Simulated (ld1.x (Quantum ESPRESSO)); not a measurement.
**Pseudopotential generation, with input and output: Cl**

System: chlorine (Cl, Z = 17), core [Ne], reference valence 3s2 3p5, valence charge 7.
Method: ultrasoft potential, PBEsol, scalar-relativistic, made with ld1.x (Quantum ESPRESSO) 7.5.

### The input
```
 &input
   title='Cl', zed=17., rel=1, dft='PBESOL', iswitch=3,
   config='[Ne] 3s2 3p5 3d-2',
   nld=3, rlderiv=1.40, eminld=-4.0, emaxld=5.0, deld=0.02
 /
 &inputp
   pseudotype=3, tm=.true., lloc=-2, rcloc=0.85,
   nlcc=.false.,
   file_pseudopw='Cl.UPF', file_wfcaegen='ae.wfc', file_wfcncgen='nc.wfc', file_beta='beta', file_chi='chi', file_wfcusgen='us.wfc'
 /
5
3S  1  0   2.00   0.00  0.95  1.10  0.0
3S  1  0   0.00   1.05  0.95  1.10  0.0
3P  2  1   5.00   0.00  0.80  1.10  0.0
3P  2  1   0.00  -0.05  0.80  1.10  0.0
3D  3  2  -2.00  -0.15  1.25  1.30  0.0
 &test
   configts(1)='3s2 3p5'
 /
```

### Input of the test run
```
 &input
   title='Cl', zed=17., rel=1, dft='PBESOL', iswitch=2,
   config='[Ne] 3s2 3p5 3d-2'
 /
 &test
   file_pseudo='Cl.UPF', nconf=8,
   configts(1)='3s2 3p5',
   configts(2)='3s2 3p4',
   configts(3)='3s2 3p3',
   configts(4)='3s2 3p2',
   configts(5)='3s2 3p1',
   configts(6)='3s2 3p5.3',
   configts(7)='3s2 3p4.5',
   configts(8)='3s1 3p6'
 /
```

Hardware: 1 CPU thread, shared host.

Run as:
```bash
ld1.x < Cl.in > Cl.out
```

### The program's output
```
     Program LD1 v.7.5

     !!!!!!!!!!!!!!!!!!! WARNING !!!!!!!!!!!!!!!!!!!!!!!
     Message from routine ld1_readin:
     US requires at least two energies per channel 3D
     !!!!!!!!!!!!!!!!!!!!!!!!!!!!!!!!!!!!!!!!!!!!!!!!!!!
     --------------------------- All-electron run ----------------------------

     Cl
     scalar relativistic calculation

     atomic number is 17.00
     dft =PBESOL   lsd =0 sic =0 latt =0  beta=0.20 tr2=1.0E-14
     Exchange-correlation= PBESOL
                           (   1   4  10   8   0   0   0)
     mesh =1157 r(mesh) = 101.16842 a.u. xmin = -7.00 dx = 0.01250
     1 Ry =  13.60569312 eV, c = 137.03599908

     n l     nl                  e(Ry)          e(Ha)          e(eV)
     1 0     1S 1( 2.00)      -201.8877      -100.9439     -2746.8221
     2 0     2S 1( 2.00)       -18.5357        -9.2678      -252.1910
     2 1     2P 1( 6.00)       -14.0691        -7.0346      -191.4200
     3 0     3S 1( 2.00)        -1.5154        -0.7577       -20.6182
     3 1     3P 1( 5.00)        -0.6293        -0.3146        -8.5614

     final scf error:  7.0E-15 reached in  21 iterations

     Etot =    -921.482478 Ry,    -460.741239 Ha,  -12537.407812 eV

     Ekin =     925.459962 Ry,     462.729981 Ha,   12591.524235 eV
     Encl =   -2198.997510 Ry,   -1099.498755 Ha,  -29918.885304 eV
     Eh   =     406.773187 Ry,     203.386593 Ha,    5534.431147 eV
     Exc  =     -54.718116 Ry,     -27.359058 Ha,    -744.477891 eV

     normalization and overlap integrals

     s(1S/1S) =  1.000000  <r> =   0.0911  <r2> =    0.0112  r(max) =   0.0596
     s(2S/2S) =  1.000000  <r> =   0.4448  <r2> =    0.2351  r(max) =   0.3603
     s(2P/2P) =  1.000000  <r> =   0.4073  <r2> =    0.2067  r(max) =   0.3025
     s(3S/3S) =  1.000000  <r> =   1.5369  <r2> =    2.7512  r(max) =   1.2735
     s(3P/3P) =  1.000000  <r> =   1.8431  <r2> =    4.0978  r(max) =   1.4252

     ------------------------ End of All-electron run ------------------------

     --------------------- Generating US pseudopotential ---------------------

      Generating local potential from pseudized AE potential:
      Matching radius rcloc =   0.8500
      Enforcing V''(0)=0 (lloc=-2)

      Local pseudo, rcloc= 0.854 Estimated cut-off energy=    45.23 Ry

      Wfc   3S  rcut= 0.943  Using Troullier-Martins method
      Wfc-us  3S rcutus= 1.096  Estimated cut-off energy=    34.80 Ry

      Wfc   3S  rcut= 0.943  Using Troullier-Martins method
      Wfc-us  3S rcutus= 1.096  Estimated cut-off energy=    38.13 Ry

      Wfc   3P  rcut= 0.792  Using Troullier-Martins method
      Wfc-us  3P rcutus= 1.096  Estimated cut-off energy=    59.26 Ry

      Wfc   3P  rcut= 0.792  Using Troullier-Martins method
      Wfc-us  3P rcutus= 1.096  Estimated cut-off energy=    59.98 Ry

      Wfc   3D  rcut= 1.242  Using Troullier-Martins method
      Wfc-us  3D rcutus= 1.306  Estimated cut-off energy=    62.24 Ry

     ------------------- End of pseudopotential generation -------------------

     --------------------------- All-electron run ----------------------------

     Cl
     scalar relativistic calculation

     atomic number is 17.00
     dft =PBESOL   lsd =0 sic =0 latt =0  beta=0.20 tr2=1.0E-14
     Exchange-correlation= PBESOL
                           (   1   4  10   8   0   0   0)
     mesh =1157 r(mesh) = 101.16842 a.u. xmin = -7.00 dx = 0.01250
     1 Ry =  13.60569312 eV, c = 137.03599908

     n l     nl                  e(Ry)          e(Ha)          e(eV)
     1 0     1S 1( 2.00)      -201.8877      -100.9439     -2746.8221
     2 0     2S 1( 2.00)       -18.5357        -9.2678      -252.1910
     2 1     2P 1( 6.00)       -14.0691        -7.0346      -191.4200
     3 0     3S 1( 2.00)        -1.5154        -0.7577       -20.6182
     3 1     3P 1( 5.00)        -0.6293        -0.3146        -8.5614

     final scf error:  7.0E-15 reached in  21 iterations

     Etot =    -921.482478 Ry,    -460.741239 Ha,  -12537.407812 eV

     Ekin =     925.459962 Ry,     462.729981 Ha,   12591.524235 eV
     Encl =   -2198.997510 Ry,   -1099.498755 Ha,  -29918.885304 eV
     Eh   =     406.773187 Ry,     203.386593 Ha,    5534.431147 eV
     Exc  =     -54.718116 Ry,     -27.359058 Ha,    -744.477891 eV

     normalization and overlap integrals

     s(1S/1S) =  1.000000  <r> =   0.0911  <r2> =    0.0112  r(max) =   0.0596
     s(2S/2S) =  1.000000  <r> =   0.4448  <r2> =    0.2351  r(max) =   0.3603
     s(2P/2P) =  1.000000  <r> =   0.4073  <r2> =    0.2067  r(max) =   0.3025
     s(3S/3S) =  1.000000  <r> =   1.5369  <r2> =    2.7512  r(max) =   1.2735
     s(3P/3P) =  1.000000  <r> =   1.8431  <r2> =    4.0978  r(max) =   1.4252

     ------------------------ End of All-electron run ------------------------

     Computing logarithmic derivative in   1.39872
     Computing logarithmic derivative in   1.39872
     Computing the partial wave expansion
     R is outside the sphere for l=    0 j= 0.00
     R is outside the sphere for l=    0 j= 0.00
     R is outside the sphere for l=    1 j= 0.00
     R is outside the sphere for l=    1 j= 0.00
     R is outside the sphere for l=    2 j= 0.00

     ---------------------- Testing the pseudopotential ----------------------

     Cl
     scalar relativistic calculation

     atomic number is 17.00   valence charge is  7.00
     dft =PBESOL   lsd =0 sic =0 latt =0  beta=0.20 tr2=1.0E-14
     mesh =1157 r(mesh) = 101.16842 xmin = -7.00 dx = 0.01250

     n l     nl             e AE (Ry)        e PS (Ry)    De AE-PS (Ry)
     1 0     3S   1( 2.00)       -1.51541       -1.51543        0.00002
     2 1     3P   1( 5.00)       -0.62925       -0.62925       -0.00000

     eps = 9.6E-15  iter =  8

     Etot =    -921.482478 Ry,    -460.741239 Ha,  -12537.407812 eV
     Etotps =   -29.857817 Ry,     -14.928909 Ha,    -406.236298 eV

     Ekin =      10.795764 Ry,       5.397882 Ha,     146.883848 eV
     Encl =     -67.598594 Ry,     -33.799297 Ha,    -919.725720 eV
     Ehrt =      25.355588 Ry,      12.677794 Ha,     344.980343 eV
     Ecxc =      -5.594289 Ry,      -2.797145 Ha,     -76.114185 eV
     Epseu=       7.183715 Ry,       3.591857 Ha,      97.739417 eV

     ---------------------- End of pseudopotential test ----------------------
```

### Output of the test run (extracts)
```
     ---------------------- Testing the pseudopotential ----------------------

     Cl
     scalar relativistic calculation

     atomic number is 17.00   valence charge is  7.00
     dft =PBESOL   lsd =0 sic =0 latt =0  beta=0.20 tr2=1.0E-14
     mesh =1157 r(mesh) = 101.16842 xmin = -7.00 dx = 0.01250

     n l     nl             e AE (Ry)        e PS (Ry)    De AE-PS (Ry)
     1 0     3S   1( 2.00)       -1.51541       -1.51543        0.00002
     2 1     3P   1( 5.00)       -0.62925       -0.62925       -0.00000

     eps = 4.2E-15  iter =  8

     Etot =    -921.482478 Ry,    -460.741239 Ha,  -12537.407813 eV
     Etotps =   -29.857817 Ry,     -14.928909 Ha,    -406.236296 eV

     Ekin =      10.795764 Ry,       5.397882 Ha,     146.883849 eV
     Encl =     -67.598594 Ry,     -33.799297 Ha,    -919.725720 eV
     Ehrt =      25.355588 Ry,      12.677794 Ha,     344.980343 eV
     Ecxc =      -5.594289 Ry,      -2.797145 Ha,     -76.114186 eV
     Epseu=       7.183715 Ry,       3.591857 Ha,      97.739417 eV

     ---------------------- End of pseudopotential test ----------------------

     ---------------------- Testing the pseudopotential ----------------------

     Cl
     scalar relativistic calculation

     atomic number is 17.00   valence charge is  7.00
     dft =PBESOL   lsd =0 sic =0 latt =0  beta=0.20 tr2=1.0E-14
     mesh =1157 r(mesh) = 101.16842 xmin = -7.00 dx = 0.01250

     n l     nl             e AE (Ry)        e PS (Ry)    De AE-PS (Ry)
     1 0     3S   1( 2.00)       -2.35258       -3.08970        0.73712  !
     2 1     3P   1( 4.00)       -1.42444       -3.24272        1.81829  !

     eps = 6.0E-15  iter =150

     Etot =    -920.465589 Ry,    -460.232794 Ha,  -12523.572332 eV
     Etotps =   -28.549210 Ry,     -14.274605 Ha,    -388.431787 eV
     dEtot_ae =       1.016889 Ry
     dEtot_ps =       1.308607 Ry,   Delta E=      -0.291718 Ry

     Ekin =      10.421079 Ry,       5.210539 Ha,     141.785998 eV
     Encl =     -50.511423 Ry,     -25.255711 Ha,    -687.242915 eV
     Ehrt =      10.388150 Ry,       5.194075 Ha,     141.337983 eV
     Ecxc =      -3.348208 Ry,      -1.674104 Ha,     -45.554690 eV
     Epseu=       4.501192 Ry,       2.250596 Ha,      61.241838 eV

     ---------------------- End of pseudopotential test ----------------------

     ---------------------- Testing the pseudopotential ----------------------

     Cl
     scalar relativistic calculation

     atomic number is 17.00   valence charge is  7.00
     dft =PBESOL   lsd =0 sic =0 latt =0  beta=0.20 tr2=1.0E-14
     mesh =1157 r(mesh) = 101.16842 xmin = -7.00 dx = 0.01250

     n l     nl             e AE (Ry)        e PS (Ry)    De AE-PS (Ry)
     1 0     3S   1( 2.00)       -3.29449       -3.29293       -0.00156
     2 1     3P   1( 3.00)       -2.32496       -4.21729        1.89233  !

     eps = 9.8E-15  iter = 39

     Etot =    -918.598883 Ry,    -459.299442 Ha,  -12498.174506 eV
     Etotps =   -25.230150 Ry,     -12.615075 Ha,    -343.273685 eV
     dEtot_ae =       2.883595 Ry
     dEtot_ps =       4.627667 Ry,   Delta E=      -1.744072 Ry

     Ekin =      10.003311 Ry,       5.001656 Ha,     136.101981 eV
     Encl =     -43.554465 Ry,     -21.777233 Ha,    -592.588687 eV
     Ehrt =       6.790077 Ry,       3.395039 Ha,      92.383710 eV
     Ecxc =      -2.752013 Ry,      -1.376007 Ha,     -37.443045 eV
     Epseu=       4.282939 Ry,       2.141470 Ha,      58.272356 eV

     ---------------------- End of pseudopotential test ----------------------

     ---------------------- Testing the pseudopotential ----------------------

     Cl
     scalar relativistic calculation

     atomic number is 17.00   valence charge is  7.00
     dft =PBESOL   lsd =0 sic =0 latt =0  beta=0.20 tr2=1.0E-14
     mesh =1157 r(mesh) = 101.16842 xmin = -7.00 dx = 0.01250

     n l     nl             e AE (Ry)        e PS (Ry)    De AE-PS (Ry)
     1 0     3S   1( 2.00)       -4.32060       -4.31952       -0.00108
     2 1     3P   1( 2.00)       -3.31202       -3.30993       -0.00209

     eps = 6.5E-15  iter = 30

     Etot =    -915.787193 Ry,    -457.893597 Ha,  -12459.919519 eV
     Etotps =   -24.163557 Ry,     -12.081779 Ha,    -328.761943 eV
     dEtot_ae =       5.695285 Ry
     dEtot_ps =       5.694260 Ry,   Delta E=       0.001025 Ry

     Ekin =       7.457326 Ry,       3.728663 Ha,     101.462090 eV
     Encl =     -44.434182 Ry,     -22.217091 Ha,    -604.557843 eV
     Ehrt =       9.852332 Ry,       4.926166 Ha,     134.047812 eV
     Ecxc =      -3.213935 Ry,      -1.606968 Ha,     -43.727819 eV
     Epseu=       6.174902 Ry,       3.087451 Ha,      84.013818 eV

     ---------------------- End of pseudopotential test ----------------------

     ---------------------- Testing the pseudopotential ----------------------

     Cl
     scalar relativistic calculation

     atomic number is 17.00   valence charge is  7.00
     dft =PBESOL   lsd =0 sic =0 latt =0  beta=0.20 tr2=1.0E-14
     mesh =1157 r(mesh) = 101.16842 xmin = -7.00 dx = 0.01250

     n l     nl             e AE (Ry)        e PS (Ry)    De AE-PS (Ry)
     1 0     3S   1( 2.00)       -5.41617       -5.41304       -0.00313
     2 1     3P   1( 1.00)       -4.37186       -4.36560       -0.00626  !

     eps = 4.9E-15  iter = 29

     Etot =    -911.951001 Ry,    -455.975501 Ha,  -12407.725465 eV
     Etotps =   -20.330910 Ry,     -10.165455 Ha,    -276.616127 eV
     dEtot_ae =       9.531477 Ry
     dEtot_ps =       9.526907 Ry,   Delta E=       0.004570 Ry

     Ekin =       5.510748 Ry,       2.755374 Ha,      74.977550 eV
     Encl =     -34.680503 Ry,     -17.340251 Ha,    -471.852278 eV
     Ehrt =       5.817592 Ry,       2.908796 Ha,      79.152366 eV
     Ecxc =      -2.314877 Ry,      -1.157439 Ha,     -31.495507 eV
     Epseu=       5.336130 Ry,       2.668065 Ha,      72.601742 eV

     ---------------------- End of pseudopotential test ----------------------

     ---------------------- Testing the pseudopotential ----------------------

     Cl
     scalar relativistic calculation

     atomic number is 17.00   valence charge is  7.00
     dft =PBESOL   lsd =0 sic =0 latt =0  beta=0.20 tr2=1.0E-14
     mesh =1157 r(mesh) = 101.16842 xmin = -7.00 dx = 0.01250

     n l     nl             e AE (Ry)        e PS (Ry)    De AE-PS (Ry)
     1 0     3S   1( 2.00)       -1.28992       -1.28981       -0.00010
     2 1     3P   1( 5.30)       -0.41595       -0.41596        0.00002

     eps = 4.6E-15  iter = 29

     Etot =    -921.638910 Ry,    -460.819455 Ha,  -12539.536175 eV
     Etotps =   -30.014260 Ry,     -15.007130 Ha,    -408.364817 eV
     dEtot_ae =      -0.156432 Ry
     dEtot_ps =      -0.156443 Ry,   Delta E=       0.000012 Ry

     Ekin =      10.914102 Ry,       5.457051 Ha,     148.493917 eV
     Encl =     -69.325056 Ry,     -34.662528 Ha,    -943.215442 eV
     Ehrt =      26.962742 Ry,      13.481371 Ha,     366.846789 eV
     Ecxc =      -5.781812 Ry,      -2.890906 Ha,     -78.665563 eV
     Epseu=       7.215765 Ry,       3.607882 Ha,      98.175482 eV

     ---------------------- End of pseudopotential test ----------------------

     ---------------------- Testing the pseudopotential ----------------------

     Cl
     scalar relativistic calculation

     atomic number is 17.00   valence charge is  7.00
     dft =PBESOL   lsd =0 sic =0 latt =0  beta=0.20 tr2=1.0E-14
     mesh =1157 r(mesh) = 101.16842 xmin = -7.00 dx = 0.01250

     n l     nl             e AE (Ry)        e PS (Ry)    De AE-PS (Ry)
     1 0     3S   1( 2.00)       -1.91910       -1.91728       -0.00182
     2 1     3P   1( 4.50)       -1.01205       -1.00965       -0.00239

     eps = 4.4E-01  iter =201

     Etot =    -921.073510 Ry,    -460.536755 Ha,  -12531.843528 eV
     Etotps =   -29.436421 Ry,     -14.718211 Ha,    -400.502914 eV
     dEtot_ae =       0.408967 Ry
     dEtot_ps =       0.421396 Ry,   Delta E=      -0.012428 Ry

     Ekin =      10.567841 Ry,       5.283920 Ha,     143.782798 eV
     Encl =     -64.425618 Ry,     -32.212809 Ha,    -876.555184 eV
     Ehrt =      22.625558 Ry,      11.312779 Ha,     307.836396 eV
     Ecxc =      -5.239649 Ry,      -2.619824 Ha,     -71.289051 eV
     Epseu=       7.035447 Ry,       3.517723 Ha,      95.722127 eV

     ---------------------- End of pseudopotential test ----------------------

     ---------------------- Testing the pseudopotential ----------------------

     Cl
     scalar relativistic calculation

     atomic number is 17.00   valence charge is  7.00
     dft =PBESOL   lsd =0 sic =0 latt =0  beta=0.20 tr2=1.0E-14
     mesh =1157 r(mesh) = 101.16842 xmin = -7.00 dx = 0.01250

     n l     nl             e AE (Ry)        e PS (Ry)    De AE-PS (Ry)
     1 0     3S   1( 1.00)       -1.56365       -1.56107       -0.00257
     2 1     3P   1( 6.00)       -0.66919       -0.66892       -0.00027

     eps = 7.4E-16  iter = 32

     Etot =    -920.592127 Ry,    -460.296064 Ha,  -12525.293977 eV
     Etotps =   -28.968685 Ry,     -14.484342 Ha,    -394.139035 eV
     dEtot_ae =       0.890351 Ry
     dEtot_ps =       0.889132 Ry,   Delta E=       0.001218 Ry

     Ekin =      11.567688 Ry,       5.783844 Ha,     157.386414 eV
     Encl =     -67.082862 Ry,     -33.541431 Ha,    -912.708829 eV
     Ehrt =      25.067521 Ry,      12.533760 Ha,     341.060995 eV
     Ecxc =      -5.603185 Ry,      -2.801592 Ha,     -76.235213 eV
     Epseu=       7.082153 Ry,       3.541076 Ha,      96.357597 eV

     ---------------------- End of pseudopotential test ----------------------
```

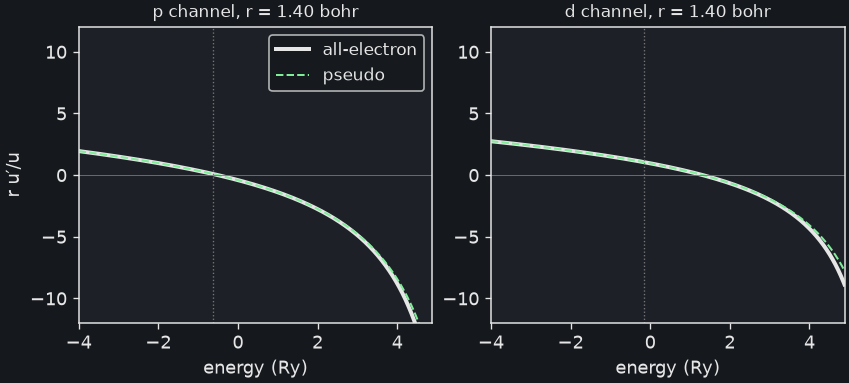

Logarithmic derivatives r u′/u at the test radius against energy, all-electron atom (solid) and pseudo-atom (dashed). Here u = r R(r). The dotted line marks the reference energy of the channel. Not drawn: s: not judged, the stored energies step over a narrow level.

- Zeros of the logarithmic derivative: p: all-electron -0.5 Ry, pseudo -0.5 Ry; d: all-electron 1.3 Ry, pseudo 1.3 Ry.
- Poles, where the radial function vanishes at the test radius: p: all-electron at no energy in the range, pseudo at no energy in the range; d: all-electron at no energy in the range, pseudo at no energy in the range. The potential isn't sound: its ghost test gives ghost state below the valence levels: s at -53.6 eV.

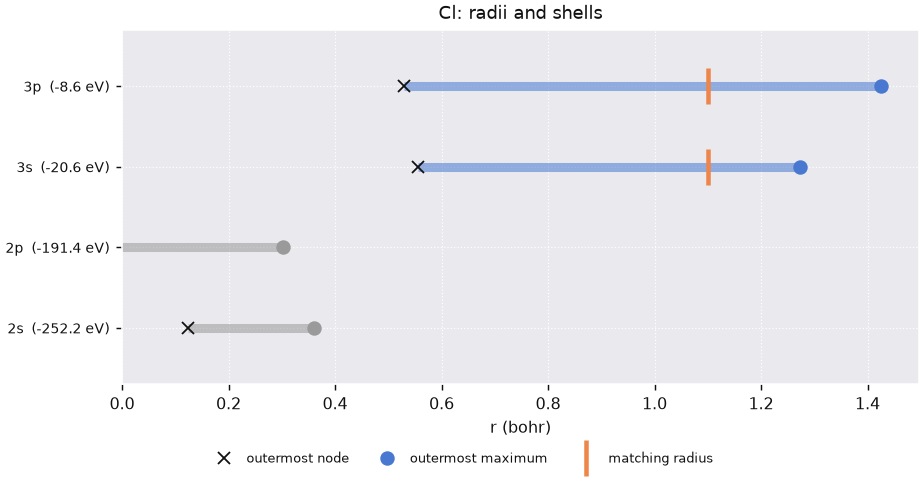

Outer shells of the all-electron reference atom: each bar runs from the outermost node (or the nucleus) to the outermost maximum of u(r); the tick is the radius chosen for the pseudo-wave. Shells without a tick have no pseudo-wave of their own. Levels, nodes and maxima are from ld1.x, scalar-relativistic.

- Radii against the shells: 3s: 1.10 bohr, between node and maximum; 3p: 1.10 bohr, between node and maximum.

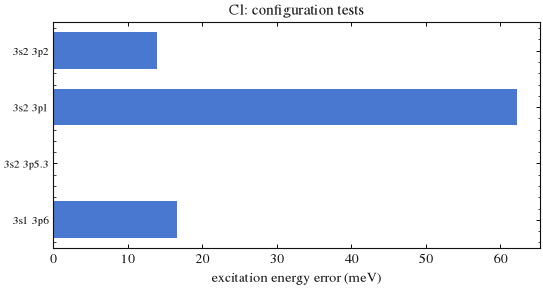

Errors, all-electron minus pseudo, of the energies of valence configurations relative to the unpolarised reference 3s2 3p5. Not all tests gave a result: 3 of 7 tests not solved.

- Worst configuration: 3s2 3p1 (charge +4): the error is +62 meV on an all-electron energy of +129.68 eV relative to the reference, or 0.048 %.

### Key numbers

- outcome: generated, with a ghost state
- cutoffs needed: 35 Ry and 80 Ry (the cutoffs, on a coarse ladder, from which the occupation-weighted sum of valence levels, in a spherical-Bessel basis at the reference potential, stays within 10 and 1 mRy of its value at 400 Ry); ghost states and empty shells don't enter this sum
- ghost test: ghost state below the valence levels: s at -53.6 eV (spherical-Bessel basis up to 400 Ry, 20 bohr box)
- configuration tests: 3 of 7 tests not solved
- lowest eigenvalue of the overlap operator S in a Bessel basis (separate test): 0.48 (s channel)
- largest excitation error among the tests solved: +62 meV (all-electron minus pseudo) for 3s2 3p1
- range over which the phases arctan(r u′/u) at the test radius agree within 0.05 rad (a looser test near the poles than one of phase shifts): p: over the whole range computed; d: over the whole range computed; s: not judged, the stored energies step over a narrow level
- wall time: 3.9 s

### Notes

The potential has a bound ghost state, so it can't be used as it stands.
